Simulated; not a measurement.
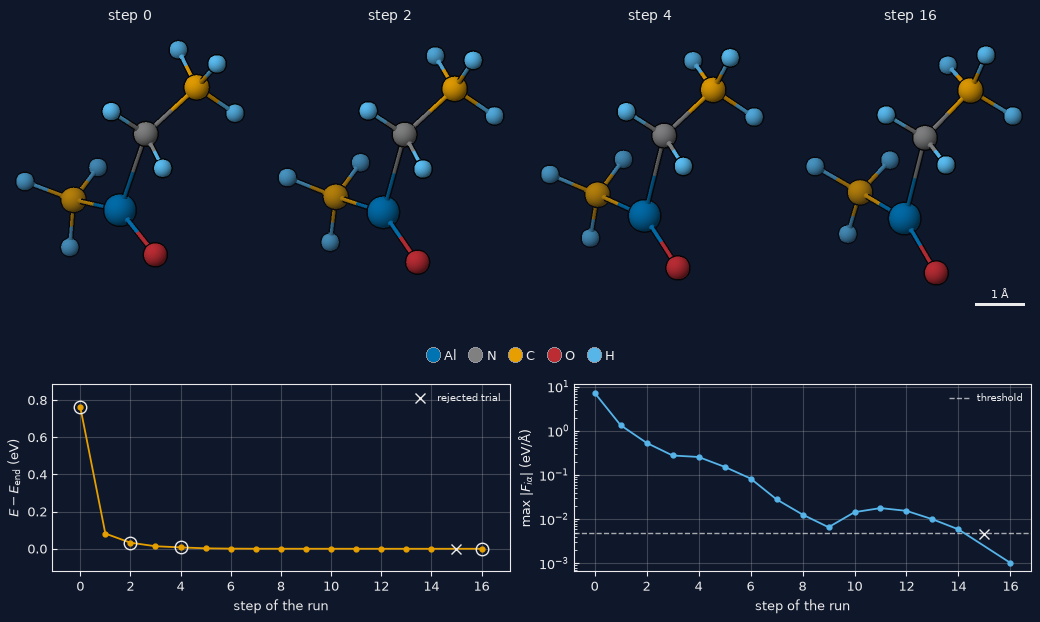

Frames of a relaxation of C2H8AlNO (started from a transition state, displaced along its imaginary mode), marked on the history of the run. A ball-and-stick model, seen from a free direction.

Computed with an electronic-structure code, RKS PBE0-D4/def2-TZVP. (force threshold 0.005 eV/Å; at most 200 steps)

Q: What happens along the run?

A: The largest move after the best rigid fit is that of an H atom, 0.51 Å. By element the largest moves are H 0.51 Å, O 0.38 Å, C 0.24 Å, Al 0.22 Å, N 0.08 Å. Among the contacts that change: H–N 0.888 → 1.023 Å, Al–N 2.028 → 2.038 Å, Al–C 1.944 → 1.951 Å, C–N 1.477 → 1.470 Å. Bond angles that change, for instance: Al–N–H 74.6° → 91.1°, N–Al–C 122.4° → 108.3°, N–Al–O 86.5° → 100.0°. After 15 accepted moves (16 points after the start) the energy has fallen by 0.763 eV. The largest force component goes from 7.3 to 0.001 eV/Å. The line search rejected the trial step at point 15 of the run, counted from 0. From step 0 to 2: an H atom moves most (0.22 Å), energy −0.731 eV. From step 2 to 4: an H atom moves most (0.15 Å), energy −0.025 eV. From step 4 to 16: an H atom moves most (0.20 Å), energy −0.007 eV.

Cost: the PBE0-D4/def2-TZVP run behind this (13 atoms in its input) took 31 s of wall time on 8 threads of virtual AMD Turin. Command: `dft run in.yaml --threads 8 --pin off --events-out ev --progress --plain --max-ram 19148MiB`. The host was shared, so the time is rough. The program was a development build.
